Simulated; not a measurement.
**2H-CrOS bilayer (2H stacking) in a perpendicular field**

What dipole does a perpendicular field induce in the 2H-CrOS bilayer (2H stacking)? A positive field points along +c.

Main program and level: unnamed code; plane-wave DFT, PBE-D3(BJ), built-in PAW, in the first sound run; inputs show where later runs differ.

**1. Set-up**

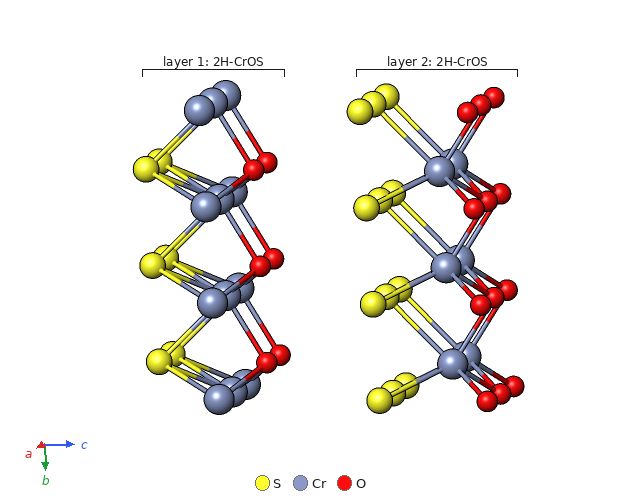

The cell as given, from the side, with the c axis across the page (sulfur yellow, chromium light blue, oxygen red). 2×3×1 cells are drawn. Bonds to atoms that aren't drawn are left out. Some periodic images of atoms are drawn too.

The cell holds 6 atoms: 2 S, 2 Cr and 2 O. Cell: a = 2.842 Å, b = 2.842 Å, c = 26.270 Å, α = 90.0°, β = 90.0°, γ = 120.0°. Regions: layer 1: 2H-CrOS, 3 atoms (1 S, 1 Cr and 1 O); layer 2: 2H-CrOS, 3 atoms (1 S, 1 Cr and 1 O). Vacuum lies along c.

**2. Relaxation**

The starting cell is a guess, so the in-plane lattice and the atoms are relaxed first, with the slab cut off from its images along the normal. The program lengthens the vector along the normal by itself, so c and the volume that it reports differ from the typed ones.

input.yaml

```yaml
crystal:
  lattice:
    - [2.841782, 0.0, 0.0]
    - [-1.420891, 2.461055404, 0.0]
    - [0.0, 0.0, 26.269891131]
  atoms:
    - { symbol: S, position: [0.3333333333, 0.6666666667, 0.342597537] }
    - { symbol: Cr, position: [0.0, 0.0, 0.4050905988] }
    - { symbol: O, position: [0.3333333333, 0.6666666667, 0.4438520703] }
    - { symbol: S, position: [0.0, 0.0, 0.5561479297] }
    - { symbol: Cr, position: [0.3333333333, 0.6666666667, 0.6186409914] }
    - { symbol: O, position: [0.0, 0.0, 0.657402463] }
  periodic: [true, true, false]
kpoints:
  mp_grid: { grid: [12, 12, 1] }
hamiltonian:
  xc: pbe
  dispersion: d3bj
scf:
  occupations: { method: fermi_dirac, width: 0.05 }
  convergence: { dr2_threshold: 1.0e-09 }
relax:
  f_tol: 0.004
  max_steps: 90
  cell: {}
output:
  write_potential: true
  write_density: true
  volumetric_format: npy
```

The run is started by

```sh
$ dft run input.yaml --threads 2 --pin off --max-ram 3072MiB --backend cpu --events-out ev --progress --plain --runs-dir out
```

Numbers of over 12 decimals in the logs are rounded to 6 here.

Output:

```text
Warning: crystal.periodic: the lattice vector that does not repeat stood 0.000° off the slab's normal, 26.270 Å along it as the deck builds it. The run solves the slab on a vector along the normal, 40.340 Å long, with every atom where it was (on the deck's vector they left 18.00 Å outside them, and the widest stretch free of ions among them is 2.95 Å). A fractional position that the run reports is one of the run's ce [...]
Warning: relax.cell: scf.convergence.dr2_threshold = 1e-9 eV is looser than the 1.79754317894e-10 eV advised for a relaxation that steers and ends on the stress (1e-10 eV for each atom of the cell: 6, times the square of relax.cell.stress_2d_tol = 0.05 N/m over 18.3 Å (the atoms' height at the walk's start and 5 Å past either face), 2.737e-2 GPa, over a crystal's default 0.05). What an SCF threshold leaves in a stress goes as its square root, and in the free energy as the threshold itself, and one threshold admits the most on a small cell: [figures from the program's tests cut] Set scf.convergence.dr2_threshold to 1.79754317894e-10 eV or tighter. [rest of the remark cut]
crystal.periodic: the lattice vector that does not repeat stood 0.000° off the slab's normal, 26.270 Å along it as the deck builds it. The run solves the slab on a vector along the normal, 40.340 Å long, with every atom where it was (on the deck's vector they left 18.00 Å outside them, and the widest stretch free of ions among them is 2.95 Å). A fractional position that the run reports is one of the run's cell, which [...]
Engine: dft, aarch64-unknown-linux-gnu
Pseudopotentials: kind: paw
Pseudopotential: S, paw, valence charge 6, recommended cutoff 420 eV (normal), S.paw
Pseudopotential: Cr, paw, valence charge 14, recommended cutoff 420 eV (normal), Cr.paw
Pseudopotential: O, paw, valence charge 6, recommended cutoff 420 eV (normal), O.paw
Functional definition: PBE
  parameter kappa = 0.804
  parameter beta = 0.066725
  exchange = pbe_x(kappa = kappa, mu = beta*pi^2/3)
  correlation = pbe_c(beta = beta)
Crystal: 6 atoms, lattice volume = 282.128 Å³
Basis set: ecut = 420 eV, 5559 PW (Γ), exchange–correlation on 40×40×540 points (8 copies of the dense FFT grid, shifted against one another)
Bands: 32, of which v1, the nominal top of the filled ones, is band 26 counted from 1 (25 counted from 0)
Symmetry: 6 space group operations
Space group: P3m1 (ITA 156), of the structure as read, at distance tolerance 6.6e-5 Å
k-points: 19 of 144 (time reversal used)
Non-local potential: S, projectors of the file, l = 0: 2, l = 1: 2, l = 2: 2
Non-local potential: Cr, projectors of the file, l = 0: 3, l = 1: 2, l = 2: 3, l = 3: 1
Non-local potential: O, projectors of the file, l = 0: 2, l = 1: 2, l = 2: 1
PAW form: soft (Blöchl's): semilocal exchange-correlation on the pseudo side does not see the compensation charge
PAW one-centre angular grid: S, 110 points (default); XC on 64 Gauss nodes
PAW one-centre angular grid: Cr, 590 points (default); XC on 64 Gauss nodes
PAW one-centre angular grid: O, 110 points (default); XC on 64 Gauss nodes
Initial density: superposition of atomic densities (neutral atoms: chi_scale 0, normalization atom), corrected by the library's trained network
Initial wavefunctions: pseudopotential atomic-orbital guess
Functional: x = pbe(κ = 0.804, μ = 0.219515), c = pbe(β = 0.066725)
SCF iter   1: F=—  HF=-9697.384159 eV  |F-HF|=—  |Δ(HF+E_count)|=         —  Δρ=8.37e-3  dr2=8.64e-1  ethr=1.77e-3  ⟨swp⟩=14.3  Hψ=4491  notcnv=0
preconditioner: auto → LDOS  [metal: Δε(μ)=0.034 eV  Ē_g=7.897 eV  σ=0.050 eV  W_gap=0.17  n_scr=26 (ndim 8)  ℏωp=13.3 eV  f_vac=0.715  D(μ)=1.53/eV (n_scr^D=12)  β→1.0]
SCF iter   2: F=—  HF=-9697.418290 eV  |F-HF|=—  |Δ(HF+E_count)|=   3.41e-2  Δρ=1.03e-2  dr2=7.93e-1  ethr=1.66e-3  ⟨swp⟩=3.4  Hψ=1214  notcnv=0  defer=3
SCF iter   3: F=—  HF=-9697.354576 eV  |F-HF|=—  |Δ(HF+E_count)|=   6.37e-2  Δρ=4.19e-3  dr2=1.00e-1  ethr=1.53e-3  ⟨swp⟩=3.2  Hψ=1075  notcnv=0  defer=3
SCF iter   4: F=—  HF=-9697.347562 eV  |F-HF|=—  |Δ(HF+E_count)|=   7.01e-3  Δρ=9.22e-4  dr2=9.79e-3  ethr=1.93e-4  ⟨swp⟩=2.9  Hψ=1047  notcnv=0  defer=4
SCF iter   5: F=—  HF=-9697.348611 eV  |F-HF|=—  |Δ(HF+E_count)|=   1.05e-3  Δρ=1.26e-3  dr2=1.31e-2  ethr=1.88e-5  ⟨swp⟩=3.2  Hψ=1104  notcnv=0  defer=3
SCF iter   6: F=—  HF=-9697.347865 eV  |F-HF|=—  |Δ(HF+E_count)|=   7.46e-4  Δρ=2.30e-4  dr2=2.24e-4  ethr=1.88e-5  ⟨swp⟩=2.3  Hψ=754  notcnv=0  defer=3
SCF iter   7: F=—  HF=-9697.348085 eV  |F-HF|=—  |Δ(HF+E_count)|=   2.20e-4  Δρ=1.08e-4  dr2=6.70e-5  ethr=4.31e-7  ⟨swp⟩=3.1  Hψ=1354  notcnv=0  defer=3
SCF iter   8: F=—  HF=-9697.348088 eV  |F-HF|=—  |Δ(HF+E_count)|=   3.40e-6  Δρ=4.39e-5  dr2=8.20e-6  ethr=1.29e-7  ⟨swp⟩=2.8  Hψ=1133  notcnv=0  defer=3
SCF iter   9: F=—  HF=-9697.348116 eV  |F-HF|=—  |Δ(HF+E_count)|=   2.77e-5  Δρ=2.51e-5  dr2=2.98e-6  ethr=1.58e-8  ⟨swp⟩=3.3  Hψ=1259  notcnv=0  defer=3
SCF iter  10: F=—  HF=-9697.348163 eV  |F-HF|=—  |Δ(HF+E_count)|=   4.70e-5  Δρ=1.03e-5  dr2=4.98e-7  ethr=5.73e-9  ⟨swp⟩=1.8  Hψ=753  notcnv=0  defer=3
SCF iter  11: F=—  HF=-9697.348163 eV  |F-HF|=—  |Δ(HF+E_count)|=   2.94e-9  Δρ=5.78e-6  dr2=1.07e-7  ethr=9.57e-10  ⟨swp⟩=2.8  Hψ=1170  notcnv=0  defer=3
SCF iter  12: F=—  HF=-9697.348163 eV  |F-HF|=—  |Δ(HF+E_count)|=   2.44e-9  Δρ=2.30e-6  dr2=1.46e-8  ethr=2.05e-10  ⟨swp⟩=2.8  Hψ=996  notcnv=0  defer=3
SCF iter  13: F=—  HF=-9697.348163 eV  |F-HF|=—  |Δ(HF+E_count)|=   3.20e-8  Δρ=6.37e-7  dr2=3.15e-9  ethr=2.81e-11  ⟨swp⟩=3.2  Hψ=1299  notcnv=0  defer=3
SCF iter  14: F=-9697.348163 eV  HF=-9697.348163 eV  |F-HF|=6.88e-10  |Δ(HF+E_count)|=   1.59e-9  Δρ=4.91e-7  dr2=7.06e-10  ethr=1.92e-12  ⟨swp⟩=11.5  Hψ=4675  notcnv=0
SCF 1 converged in 14 iterations: F = -9697.348163 eV  dr2 = 7.06e-10
  greatest PAW one-centre occupation: 1.000 electrons in one spin orbital (limit 2), on the Cr atom at site 4 (counted from 0), in its partial waves of l = 0
relax step   1: F+E_penalty+E_count = -9697.34816299 eV  Δ(F+E_penalty+E_count) = +0.000e0 eV  max|allowed force component| = 1.752e0 eV/Å  Δτ_max = 0.0000 Å  P = -5.082 N/m  Ω = 282.128 Å³  fix = [c, alpha, beta]  reactions: c +0.000 N/m  (14 SCF iters, accepted)
Crystal: 6 atoms, lattice volume = 277.011 Å³
Basis set: ecut = 420 eV, 5475 PW (Γ), exchange–correlation on 40×40×540 points (8 copies of the dense FFT grid, shifted against one another)
Initial density: handed on by an earlier stage of this run
Initial wavefunctions: those handed on with the density
iter 1 solved again at ethr=2.05e-3 eV; its pass at ethr=3.10e-3 eV (dr2=1.07e0 eV) is discarded
[...]
relax step   3: F+E_penalty+E_count = -9697.50123342 eV  Δ(F+E_penalty+E_count) = -3.272e-2 eV  max|allowed force component| = 2.494e-1 eV/Å  Δτ_max = 0.1485 Å  P = +1.206 N/m  Ω = 275.540 Å³  energy of the carried Pulay correction = +3.960e-3 eV  fix = [c, alpha, beta]  reactions: c +0.000 N/m  (14 SCF iters, accepted)
[...]
relax step   4: F+E_penalty+E_count = -9697.50558153 eV  Δ(F+E_penalty+E_count) = -4.348e-3 eV  max|allowed force component| = 6.528e-2 eV/Å  Δτ_max = 0.0314 Å  P = +0.255 N/m  Ω = 276.224 Å³  energy of the carried Pulay correction = +3.545e-3 eV  fix = [c, alpha, beta]  reactions: c +0.000 N/m  (11 SCF iters, accepted)
[...]
relax step   5: F+E_penalty+E_count = -9697.50579382 eV  Δ(F+E_penalty+E_count) = -2.123e-4 eV  max|allowed force component| = 2.849e-3 eV/Å  Δτ_max = 0.0112 Å  P = +0.034 N/m  Ω = 276.450 Å³  energy of the carried Pulay correction = +3.408e-3 eV  fix = [c, alpha, beta]  reactions: c +0.000 N/m  (11 SCF iters, accepted)
[...]
relax step   6: F+E_penalty+E_count = -9697.50577730 eV  Δ(F+E_penalty+E_count) = +1.652e-5 eV  max|allowed force component| = 3.002e-3 eV/Å  Δτ_max = 0.0045 Å  P = -0.006 N/m  Ω = 276.513 Å³  energy of the carried Pulay correction = +3.369e-3 eV  fix = [c, alpha, beta]  reactions: c -0.000 N/m  (10 SCF iters, accepted)
[...]
relax step   7: F+E_penalty+E_count = -9697.50279062 eV  Δ(F+E_penalty+E_count) = +2.987e-3 eV  max|allowed force component| = 3.148e-3 eV/Å  Δτ_max = 0.0000 Å  P = -0.095 N/m  Ω = 276.513 Å³  fix = [c, alpha, beta]  reactions: c -0.000 N/m  stress off target by 9.50e-2 N/m on what of the cell is left free  SCF on the basis re-selected at this cell (its energy is not comparable with the rows above)  (8 SCF iters)
[...]
relax step   8: F+E_penalty+E_count = -9697.50286319 eV  Δ(F+E_penalty+E_count) = -7.257e-5 eV  max|allowed force component| = 4.546e-4 eV/Å  Δτ_max = 0.0002 Å  P = -0.010 N/m  Ω = 276.407 Å³  energy of the carried Pulay correction = +6.427e-5 eV  fix = [c, alpha, beta]  reactions: c -0.000 N/m  (8 SCF iters, accepted)
iter 1 solved again at ethr=1.31e-7 eV; its pass at ethr=3.10e-3 eV (dr2=6.80e-5 eV) is discarded
SCF iter   1: F=—  HF=-9697.502756 eV  |F-HF|=—  |Δ(HF+E_count)|=         —  Δρ=1.97e-6  dr2=3.96e-9  ethr=1.31e-7  ⟨swp⟩=6.5  Hψ=7676  notcnv=0
eigensolver tolerance schedule: the retry pair's looser diagonalisation over-reported the residual by 17180.38 of it (diagonalisation noise at 2.63 of the residual, at the tolerance the schedule requests for it); recorded, not acted on — ethr = c·dr2/N_el stays at c = 1.0e-1
preconditioner: auto → LDOS  [metal: Δε(μ)=0.071 eV  Ē_g=8.050 eV  σ=0.050 eV  W_gap=0.33  n_scr=26 (ndim 8)  ℏωp=13.4 eV  f_vac=0.720  D(μ)=1.24/eV (n_scr^D=10)  β→1.0]
SCF iter   2: F=—  HF=-9697.502796 eV  |F-HF|=—  |Δ(HF+E_count)|=   4.02e-5  Δρ=3.64e-6  dr2=4.24e-8  ethr=7.61e-12  ⟨swp⟩=6.8  Hψ=2929  notcnv=0
SCF iter   3: F=—  HF=-9697.502796 eV  |F-HF|=—  |Δ(HF+E_count)|=   3.56e-9  Δρ=2.09e-6  dr2=3.53e-8  ethr=7.61e-12  ⟨swp⟩=3.2  Hψ=1303  notcnv=0
SCF iter   4: F=—  HF=-9697.502796 eV  |F-HF|=—  |Δ(HF+E_count)|=  4.13e-10  Δρ=7.24e-7  dr2=1.56e-9  ethr=7.61e-12  ⟨swp⟩=2.9  Hψ=1069  notcnv=0
SCF iter   5: F=—  HF=-9697.502796 eV  |F-HF|=—  |Δ(HF+E_count)|=  1.56e-10  Δρ=4.13e-7  dr2=1.24e-9  ethr=2.99e-12  ⟨swp⟩=2.6  Hψ=957  notcnv=0
SCF iter   6: F=-9697.502796 eV  HF=-9697.502796 eV  |F-HF|=1.67e-10  |Δ(HF+E_count)|=  1.86e-10  Δρ=2.33e-7  dr2=2.77e-10  ethr=1.92e-12  ⟨swp⟩=14.3  Hψ=4879  notcnv=0
SCF 9 converged in 6 iterations: F = -9697.502796 eV  dr2 = 2.77e-10
relax step   9: F+E_penalty+E_count = -9697.50279600 eV  Δ(F+E_penalty+E_count) = +6.719e-5 eV  max|allowed force component| = 4.591e-4 eV/Å  Δτ_max = 0.0000 Å  P = -0.011 N/m  Ω = 276.407 Å³  fix = [c, alpha, beta]  reactions: c -0.000 N/m  stress off target by 1.13e-2 N/m on what of the cell is left free  SCF on the basis re-selected at this cell (its energy is not comparable with the rows above)  (6 SCF iters)
basis re-selected at this cell: Δ(F+E_penalty+E_count) = +6.719e-5 eV, ΔP = -0.001 N/m vs the last step (what re-selecting the basis moved, of the pressure what is left beyond the Pulay correction that the steps carried, after the strain that the cell walked since its last selection, with what the two solves' SCF thresholds leave and, on support functions, any second-order correction that the steps lacked; it is no m [...]
WARN: The output density's exchange-correlation potential varies sharply where the density is thin. Do not read a vacuum level from v_tot or v_xc, or from such a field of the output density. On a cell that repeats whose density bears no net charge and no dipole along the vacuum's axis use v_es (v_loc + v_h of the components); under efield.dipole_correction with no amplitude use v_es + v_field, which holds any externa [...]
SCF converged after 6 iterations
Free energy (F): -9697.502796 eV
Harris-Foulkes:  -9697.502796 eV  (|F-HF|=1.67e-10)
Internal energy: -9697.492919 eV  (E = F + TS)
E sigma→0 (E₀):  -9697.497858 eV
Entropy (-TS):   -0.009877 eV (-1.646 meV/atom)
Fermi energy:    -5.644113 eV
--- Per-component energies (eV) ---
  E_band       = -1360.239587
  E_kinetic    = 1251.459524
  E_local      = -246260.809787  (includes V_loc(G=0)·N_el)
  E_nonlocal   = 307.623960
  E_hartree    = 122308.665835
  E_xc         = -622.862762
  E_vxc        = -721.987318  (∫ρ·V_xc dr)
  E_paw        = -3902.728092  (= ΣΔE_a)
  E_vpaw       = -553.859116  (= ΣTr[D̂ρ^β])
  E_aug_tail   = 0.005684  (compensation charges beyond the density's cutoff)
  E_ewald      = 117222.598300
  E_disp       = -1.445581  (pairwise vdW)
  E_smearing   = -0.009877  (= −TS)
  E_closure    = -0.000000  (closes the sum)
  Σ components = -9697.502796   (vs F -9697.502796, Δ=0.00e0)
--- Forces (eV/Å), atoms counted from 1 ---
  atom   1  S     -0.00000000    -0.00000000     0.00035144
  atom   2  Cr     0.00000000     0.00000000    -0.00001999
  atom   3  O      0.00000000    -0.00000000    -0.00024073
  atom   4  S      0.00000000    -0.00000000     0.00036029
  atom   5  Cr     0.00000000    -0.00000000     0.00000649
  atom   6  O      0.00000000     0.00000000    -0.00045943
  max |Σ_I F_I| component: 1.92e-6 eV/Å
--- 2D stress c σ (N/m, compression-positive) ---
       -0.011344      -0.000000       0.000000
       -0.000000      -0.011344       0.000000
        0.000000       0.000000      -0.000000
  P = ½ c Tr σ = -0.0113 N/m
--- Band table (eV; the first three rows and the last of 19) ---
  k-point 0: bands = [... 22 lower, -7.2960, -7.2960, -5.9973, -5.5112, -4.5041, -4.5041, -3.9702, -3.9702, ... 2 higher]
  k-point 1: bands = [... 22 lower, -7.4962, -7.3919, -6.1127, -5.6256, -4.5295, -4.4648, -4.0199, -3.9298, ... 2 higher]
  k-point 2: bands = [... 22 lower, -7.9963, -7.5832, -6.4921, -5.9729, -4.7030, -4.4911, -4.3325, -4.1461, ... 2 higher]
  k-point 18: bands = [... 22 lower, -8.8146, -8.1914, -7.0238, -6.5691, -5.6970, -5.2904, -4.4839, -4.2160, ... 2 higher]
  the weakly bound empty levels are not read free of the cell's end (no_gap_told)
--- Relaxed structure (7 steps of the walk, 7 accepted, 2 SCFs on fresh bases) ---
  F+E_penalty+E_count = -9697.50279600 eV   max|allowed force component| = 4.591e-4 eV/Å   (the final SCF, on the basis selected at the relaxed cell)
  cell:  # Å, volume = 276.4072 Å³
    - [2.812824, 0, 0]
    - [-1.406412, 2.435977, 0]
    - [0, 0, 40.339782]
  atoms:
    - { symbol: S, position: [0.333333, 0.666667, 0.226243] }
    - { symbol: Cr, position: [4.625929271425592e-18, 2.312964634420328e-17, 0.264818] }
    - { symbol: O, position: [0.333333, 0.666667, 0.291430] }
    - { symbol: S, position: [4.625929271425607e-18, 2.3129646344203336e-17, 0.360934] }
    - { symbol: Cr, position: [0.333333, 0.666667, 0.399704] }
    - { symbol: O, position: [4.625929271425615e-18, 2.3129646344203336e-17, 0.425973] }
```

Wall time 3.2 min (2 threads of Arm Neoverse N1, shared host); peak memory 0.54 GiB; 6.1 min of CPU time.

This run has no spin polarisation, although Cr can carry a moment.

The steps of the relaxation:

```csv
step,energy less that of the first step (eV),largest force component (eV/Å),volume (Å³)
1,0.0000,1.7523,282.13
2,-0.1204,0.8588,277.01
3,-0.1531,0.2494,275.54
4,-0.1574,0.0653,276.22
5,-0.1576,0.0028,276.45
6,-0.1576,0.0030,276.51
7*,-0.1546,0.0031,276.51
8,-0.1547,0.0005,276.41
9*,-0.1546,0.0005,276.41
```

Relaxation steps marked * repeat the geometry before them on a plane-wave basis chosen anew for their cell, so energy and pressure can jump there.

The run keeps the 6 symmetry operations that it works with, so distortions that break them were not tested.

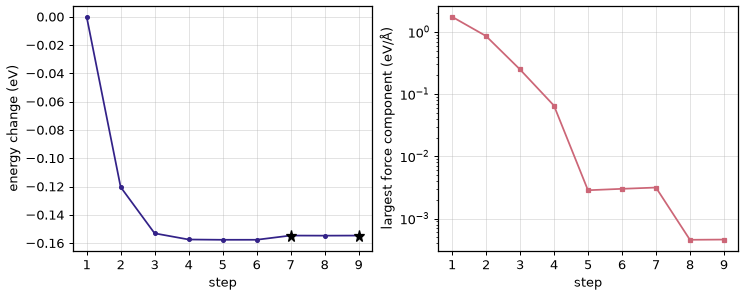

Energy and largest force along the relaxation. Stars mark steps on a basis chosen anew.

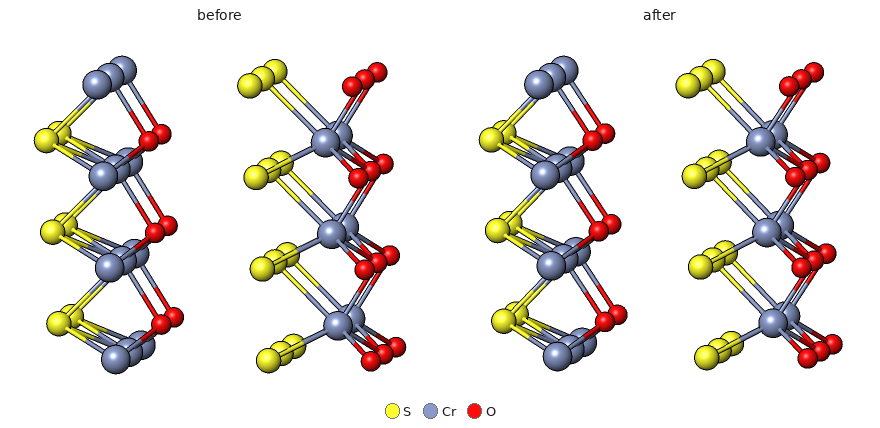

Before and after, at one scale. Bonds to atoms that aren't drawn are left out.

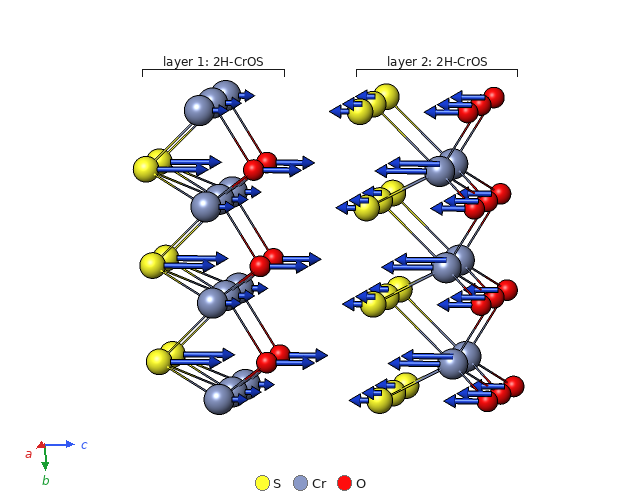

Displacements in the relaxation, exaggerated, measured against the changing cell; the longest in the cell stands for 0.13 Å. Bonds to atoms that aren't drawn are left out. 2×3×1 cells are drawn. Some periodic images of atoms are drawn too.

```csv
cell as run,before,after,change
a (Å),2.842,2.813,-1.0 %
b (Å),2.842,2.813,-1.0 %
```

The atoms that moved most (Å, along periodic axes as changes of fractional coordinates times the final cell, across vacuum about the mean position):

```csv
atom,dx,dy,dz,length
Cr5,0.000,0.000,-0.128,0.128
S1,0.000,0.000,0.127,0.127
O3,0.000,0.000,0.096,0.096
O6,0.000,0.000,-0.086,0.086
S4,0.000,0.000,-0.050,0.050
Cr2,0.000,0.000,0.041,0.041
```

The relaxed structure:

```xyz
6
Lattice="2.8128 0.0000 0.0000 -1.4064 2.4360 0.0000 0.0000 0.0000 40.3398" Properties=species:S:1:pos:R:3
S     0.0000    1.6240    9.1266
Cr    0.0000    0.0000   10.6827
O     0.0000    1.6240   11.7562
S     0.0000    0.0000   14.5600
Cr    0.0000    1.6240   16.1240
O     0.0000    0.0000   17.1836
```

This step gave:

```yaml
energy_at_zero_smearing: -9697.4979 eV
```

The lattice constant a goes from 2.842 to 2.813 Å.

(Continued in part 2 of 3.)

[Logs are printed without paths, hosts, clocks, repeated set-up lines and the standing remarks that a program may print on its own settings, such as how far it seeks lower states.]

[Hosts, paths, dates, database ids (printed as entryN), source tags and the programs' standing remarks are cut or masked in the printed files.]

[Maps of the electrostatic potential energy from the program leave out the sawtooth potential of an applied field or a dipole correction, so their vacuum need not be flat; planar profiles and work functions include it.]
